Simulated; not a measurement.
**SrSi6: a trial structure relaxed**

Where does this trial cell of SrSi6 go when cell and atoms are let free?

Computed with an electronic-structure code (DFT PBE, scalar-relativistic, plane waves, PAW, unless a step's input says otherwise).

## 1. The system as given

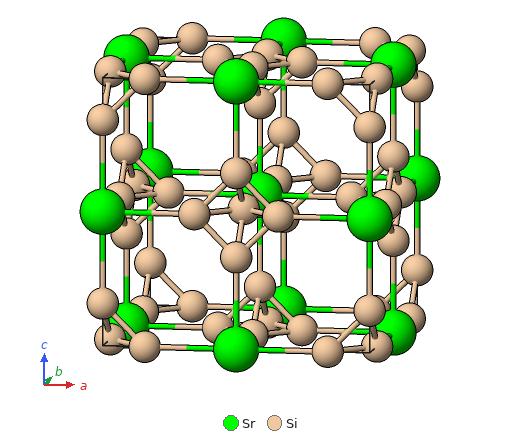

The starting structure, seen slightly off an axis (strontium green, silicon light orange). The cell drawn here is the conventional one.

As a file:

```cif
data_structure
_symmetry_space_group_name_H-M 'Fm-3m'
_symmetry_Int_Tables_number 225
_cell_length_a 8.4961
_cell_length_b 8.4961
_cell_length_c 8.4961
_cell_angle_alpha 90.000
_cell_angle_beta 90.000
_cell_angle_gamma 90.000
_cell_volume 613.28
loop_
_atom_site_label
_atom_site_type_symbol
_atom_site_symmetry_multiplicity
_atom_site_Wyckoff_symbol
_atom_site_fract_x
_atom_site_fract_y
_atom_site_fract_z
_atom_site_occupancy
Sr1 Sr 4 b 0.50000 0.00000 0.00000 1
Si1 Si 24 e 0.15728 0.00000 0.00000 1
```

The cell is invented: random cell by space group and Wyckoff sites (Fm-3m, No. 225). The dimensions are guesses.

## 2. A first look at the guess

The input, input.yaml:

```yaml
crystal:
  lattice:
    - [0.0, 4.2480535, 4.2480535]
    - [4.2480535, 0.0, 4.2480535]
    - [4.2480535, 4.2480535, 0.0]
  atoms:
    - { symbol: Sr, position: [0.5, 0.5, 0.5] }
    - { symbol: Si, position: [0.84272435, 0.15727565, 0.15727565] }
    - { symbol: Si, position: [0.15727565, 0.84272435, 0.84272435] }
    - { symbol: Si, position: [0.15727565, 0.84272435, 0.15727565] }
    - { symbol: Si, position: [0.84272435, 0.15727565, 0.84272435] }
    - { symbol: Si, position: [0.15727565, 0.15727565, 0.84272435] }
    - { symbol: Si, position: [0.84272435, 0.84272435, 0.15727565] }
basis:
  ecutwfc: 420
kpoints:
  mp_grid: { grid: [4, 4, 4] }
hamiltonian:
  xc: pbe
scf:
  occupations: { method: gaussian, width: 0.1 }
  lower_state_search: "off"
output:
  forces: true
  stress: true
  eigenvalues: true
```

Started as:

```bash
> dft run input.yaml --threads 1 --pin off --max-ram 2048MiB --backend cpu --events-out ev --progress --plain --runs-dir out
```

The log of the run, cut to the lines that bear on the results:

```text
Warning: RAYON_NUM_THREADS=1 ignored (pool sized by the plan → 1); use --threads N
[...]
Pseudopotentials: kind: paw
Pseudopotential: Sr, paw, valence charge 10, recommended cutoff 420 eV (normal), Sr.paw
Pseudopotential: Si, paw, valence charge 4, recommended cutoff 420 eV (normal), Si.paw
Functional definition: PBE
[...]
Crystal: 7 atoms, lattice volume = 153.320 Å³
Basis set: ecut = 420 eV, 2975 PW (Γ), exchange–correlation on 90×90×90 points (8 copies of the dense FFT grid, shifted against one another)
Bands: 24, of which v1, the nominal top of the filled ones, is band 17 counted from 1 (16 counted from 0)
Symmetry: 48 space group operations
Space group: Fm-3m (ITA 225), of the structure as read, at distance tolerance 5.4e-5 Å
[...]
Free energy (F): -7334.151079 eV
[...]
E sigma→0 (E₀):  -7334.151079 eV
Fermi energy:    6.718823 eV
[...]
--- Forces (eV/Å), atoms counted from 1 ---
  atom   1  Sr    -0.00000000     0.00000000     0.00000000
  atom   2  Si    24.32438196     0.00000000    -0.00000000
  atom   3  Si   -24.32438196    -0.00000000    -0.00000000
  atom   4  Si    -0.00000000    24.32438196     0.00000000
  atom   5  Si     0.00000000   -24.32438196    -0.00000000
  atom   6  Si    -0.00000000     0.00000000    24.32438196
  atom   7  Si    -0.00000000     0.00000000   -24.32438196
[...]
--- Stress (GPa, compression-positive) ---
       80.220186       0.000000       0.000000
        0.000000      80.220186      -0.000000
       -0.000000       0.000000      80.220186
  P = ⅓ Tr σ = 80.2202 GPa (802.202 kbar)
--- Band table (eV; the first three rows and the last of 8) ---
[... band rows left out ...]
[...]
```

Wall time 2.5 s (1 thread of Arm Neoverse V1, shared host); peak memory 0.38 GiB.

The probe gives pressure 80.2 GPa, largest force 24.32 eV/Å, gap on this mesh 0.86 eV. A guess like this is first relaxed loosely on the coarse mesh.

[end of part 1 of 3]
